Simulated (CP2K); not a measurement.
# CH2BrCl (bromochloromethane): PM6

Aim: the energy change on altering one bond length of CH2BrCl (bromochloromethane) at PM6, from 2 runs. 

The calculation is run with CP2K 2026.2.

11 further runs of the same task are left out: 10 that didn't finish, 1 set aside as unsound or not needed.

## 1. The structure to begin with

CH2BrCl: 5 atoms, total charge 0, spin state singlet. SMILES: `ClCBr`. The coordinates come from a PBE0-D4/def2-TZVP relaxation.

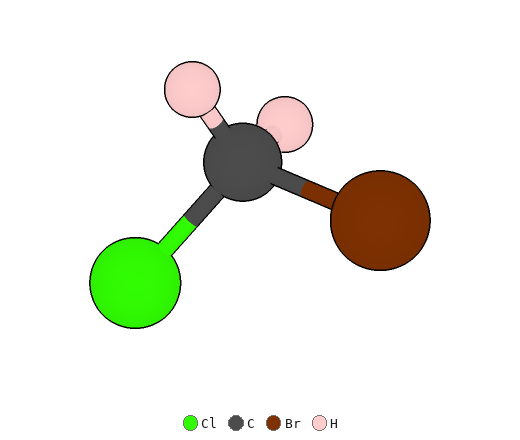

Viewed from a chosen angle; chlorine green, carbon dark grey, bromine brown, hydrogen pink.

## 2. The energy at PM6

Contents of calc.inp:

```
&GLOBAL
 PROJECT calc
 RUN_TYPE ENERGY
 PRINT_LEVEL MEDIUM
&END GLOBAL

&FORCE_EVAL
 METHOD QUICKSTEP
 &DFT
  ! Quickstep
  &QS
   METHOD PM6
   EPS_DEFAULT 1.0E-10
   &SE
    &COULOMB
     CUTOFF [angstrom] 50
     RC_RANGE [angstrom] 0
    &END COULOMB
    &EXCHANGE
     CUTOFF [angstrom] 50
     RC_RANGE [angstrom] 0
    &END EXCHANGE
   &END SE
  &END QS
  &POISSON
   PERIODIC NONE
   POISSON_SOLVER ANALYTIC
  &END POISSON
  ! self-consistent field
  &SCF
   SCF_GUESS ATOMIC
   EPS_SCF 1.0E-06
   MAX_SCF 150
   &DIAGONALIZATION
    ALGORITHM STANDARD
   &END DIAGONALIZATION
   &MIXING
    METHOD DIRECT_P_MIXING
    ALPHA 0.4
   &END MIXING
  &END SCF
  &PRINT
   &MOMENTS
    PERIODIC F
    REFERENCE COM
    MAX_MOMENT 1
   &END MOMENTS
   &MO ON
    ENERGIES T
    OCCUPATION_NUMBERS T
    NDIGITS 6
    &EACH
     QS_SCF 0
    &END EACH
    ADD_LAST NUMERIC
   &END MO
   &HIRSHFELD OFF
   &END HIRSHFELD
  &END PRINT
 &END DFT
 ! structure
 &SUBSYS
  ! box in angstrom
  &CELL
   ABC 18.9 17.7 18.1
   PERIODIC NONE
  &END CELL
  &COORD
   UNIT bohr
   Cl    -3.0522100     0.2996917     0.9806167
   C      0.0009071     0.0931257    -0.2996350
   Br     2.4801711    -1.1378041     2.0749004
   H      0.6011597     1.9645404    -0.8821619
   H     -0.0300466    -1.2195537    -1.8737201
  &END COORD
  &TOPOLOGY
   &CENTER_COORDINATES
   &END CENTER_COORDINATES
  &END TOPOLOGY
 &END SUBSYS
&END FORCE_EVAL
```

The run is started by

```bash
$ OMP_NUM_THREADS=1 cp2k.psmp -i calc.inp > calc.out 2>&1
```

Standard output:

```text
CP2K| version string:                                       CP2K version 2026.2
[...]
 GLOBAL| Method name                                                        CP2K
[...]
 GLOBAL| Run type                                                         ENERGY
[...]
                             - Atoms:                                          5
[...]
                             - Spherical basis functions:                     24
[...]
 Number of electrons:                                                         20
[...]
     1 P_Mix/Diag. 0.40E+00    0.0     0.73899147       -20.5761039442 -2.06E+01
[...]
    18 DIIS/Diag.  0.12E-06    0.0     0.00000024       -23.2291318806 -4.72E-12
  *** SCF run converged in    18 steps ***
  Core-core repulsion energy [eV]:                            811.26524021632201
  Core Hamiltonian energy [eV]:                              -989.61267957396274
  Two-electron integral energy [eV]:                         -907.49876979720557
  Electronic energy [eV]:                                   -1443.36206447256541
  Total energy [eV]:                                         -632.09682425624351
  Atomic reference energy [eV]:                               631.91166428427141
  Heat of formation [kcal/mol]:                                -4.26989072851848
[...]
 SE_DIPOLE| Moment [Debye]         -0.50179530      -0.33852557       1.40651065
 SE_DIPOLE| Derivative [a.u.]       0.00000000       0.00000000       0.00000000
 ENERGY| Total FORCE_EVAL ( QS ) energy [hartree]            -23.229131880551030
[...]
```

Run time: 0.22 s. Hardware: 1 thread of Arm Neoverse V2, shared host.

## 3. The distorted shape

Contents of molecule.inp:

```
&GLOBAL
    PROJECT_NAME molecule
    RUN_TYPE ENERGY
    PRINT_LEVEL MEDIUM
&END GLOBAL

&FORCE_EVAL
    METHOD Quickstep
    &DFT
        CHARGE 0
        MULTIPLICITY 1
        # Quickstep
        &QS
            METHOD PM6
            EPS_DEFAULT 1.0E-10
            &SE
                &COULOMB
                    CUTOFF [angstrom] 50
                    RC_RANGE [angstrom] 0
                &END COULOMB
                &EXCHANGE
                    CUTOFF [angstrom] 50
                    RC_RANGE [angstrom] 0
                &END EXCHANGE
            &END SE
        &END QS
        # cluster boundary conditions
        &POISSON
            PERIODIC NONE
            POISSON_SOLVER ANALYTIC
        &END POISSON
        # self-consistent field
        &SCF
            SCF_GUESS ATOMIC
            EPS_SCF 1.0E-06
            MAX_SCF 150
            &DIAGONALIZATION
                ALGORITHM STANDARD
            &END DIAGONALIZATION
            &MIXING
                METHOD DIRECT_P_MIXING
                ALPHA 0.4
            &END MIXING
        &END SCF
        # extra output
        &PRINT
            &MOMENTS
                PERIODIC F
                REFERENCE COM
                MAX_MOMENT 1
            &END MOMENTS
            &MO ON
                ENERGIES T
                OCCUPATION_NUMBERS T
                NDIGITS 6
                &EACH
                    QS_SCF 0
                &END EACH
                ADD_LAST NUMERIC
            &END MO
            &HIRSHFELD OFF
            &END HIRSHFELD
        &END PRINT
    &END DFT
    &SUBSYS
        # vacuum box
        &CELL
            ABC [angstrom] 20.5 18.4 19.6
            PERIODIC NONE
        &END CELL
        &COORD
            UNIT bohr
            Cl    -6.0273779     1.7768320    -1.8688749
            C     -2.9742607     1.5702660    -3.1491265
            Br     2.4801711    -1.1378041     2.0749004
            H     -2.3740081     3.4416807    -3.7316535
            H     -3.0052144     0.2575867    -4.7232117
        &END COORD
        &TOPOLOGY
            &CENTER_COORDINATES
            &END CENTER_COORDINATES
        &END TOPOLOGY
    &END SUBSYS
&END FORCE_EVAL
```

The run is started by

```bash
$ OMP_NUM_THREADS=1 cp2k.psmp -i molecule.inp -o molecule.out
```

Standard output:

```text
CP2K| version string:                                       CP2K version 2026.2
[...]
 GLOBAL| Method name                                                        CP2K
[...]
 GLOBAL| Run type                                                         ENERGY
[...]
                             - Atoms:                                          5
[...]
                             - Spherical basis functions:                     24
[...]
 Number of electrons:                                                         20
[...]
     1 P_Mix/Diag. 0.40E+00    0.0     0.68670632       -20.7304573288 -2.07E+01
[...]
    27 DIIS/Diag.  0.56E-07    0.0     0.00000063       -23.0389842014 -1.63E-13
  *** SCF run converged in    27 steps ***
  Core-core repulsion energy [eV]:                            627.52287254008149
  Core Hamiltonian energy [eV]:                              -982.60124177571277
  Two-electron integral energy [eV]:                         -543.68854706745208
  Electronic energy [eV]:                                   -1254.44551530943863
  Total energy [eV]:                                         -626.92264276935725
  Atomic reference energy [eV]:                               631.91166428427141
  Heat of formation [kcal/mol]:                               115.04957839440598
[...]
 SE_DIPOLE| Moment [Debye]          7.02429053      -3.45293933       6.61661232
 SE_DIPOLE| Derivative [a.u.]       0.00000000       0.00000000       0.00000000
 ENERGY| Total FORCE_EVAL ( QS ) energy [hartree]            -23.038984201397273
[...]
```

It took 0.22 s on 1 thread of Arm Neoverse V2, shared host.

## 4. Outcome

At PM6:

| quantity | value |
| --- | --- |
| first shape: total energy | -23.22913 Eh |
| first shape: dipole moment | 1.53 D |
| first shape: HOMO energy | -10.85 eV |
| first shape: heat of formation | -4.3 kcal/mol |
| distorted shape: total energy | -23.03898 Eh |
| distorted shape: dipole moment | 10.25 D |
| distorted shape: HOMO energy | -8.48 eV |
| distorted shape: heat of formation | 115.0 kcal/mol |
| energy change with the C2–Br3 bond stretched from 1.930 to 4.246 Å | 5.174 eV |

One bond (distorted shape) is far stretched, which a spin-restricted single reference describes badly. With the C2–Br3 bond stretched from 1.930 to 4.246 Å the energy rises by 5.17 eV (119 kcal/mol). The first shape isn't relaxed at this level, so the change isn't measured from a minimum. A restricted reference can't describe the breaking bond well at this length.
